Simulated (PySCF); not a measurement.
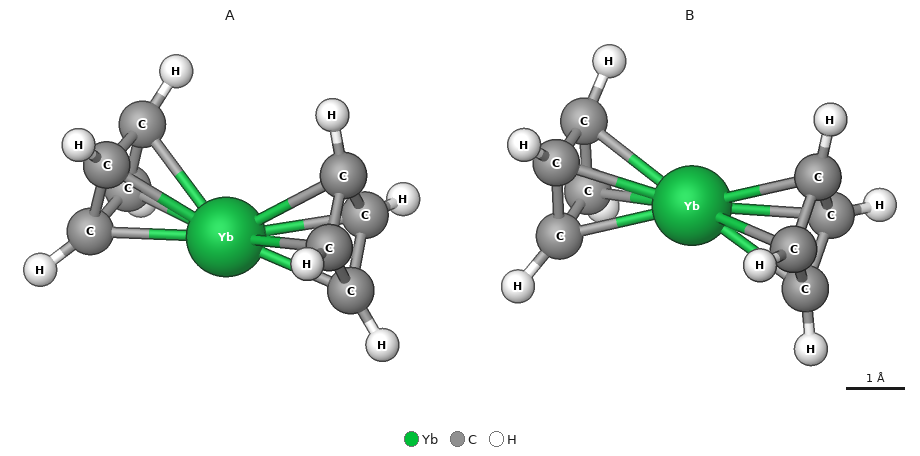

Two geometries of C8H8Yb (charge −1), drawn at one scale. One is the start of a relaxation, the other its converged end. A ball-and-stick model, seen at a tilt.

Theory: RKS BP86, Yb lcecp-1-SVP with ECP59, C def2-SVP, H def2-SVP; non-relativistic Hamiltonian with scalar-relativistic core potentials; density fitting in PySCF. 

Q: Which of the two is the end point?

A: Structure A is the relaxed one. The start is a saddle point found before, displaced along its imaginary mode. The atom that moves furthest after the best rigid fit is an H atom (0.71 Å). Largest moves by element: H 0.71 Å, Yb 0.56 Å, C 0.35 Å. Some distances before and after: C–Yb 2.497 → 2.439 Å, C–H 1.152 → 1.105 Å, C–Yb 2.530 → 2.575 Å, C–Yb 2.584 → 2.546 Å. Bond angles that change, for instance: Yb–C–H 125.5° → 139.1°, Yb–C–H 121.0° → 111.2°, Yb–C–H 140.9° → 132.2°. Over 33 geometry steps the energy falls by 0.179 eV. The largest force component goes from 1.1 to 0.014 eV/Å. Cost: 4.5 min on 4 threads of Arm Neoverse V2, on a shared host, peak memory 3.8 GiB.

Limits of the set-up: the basis has no diffuse functions, which an anion needs.
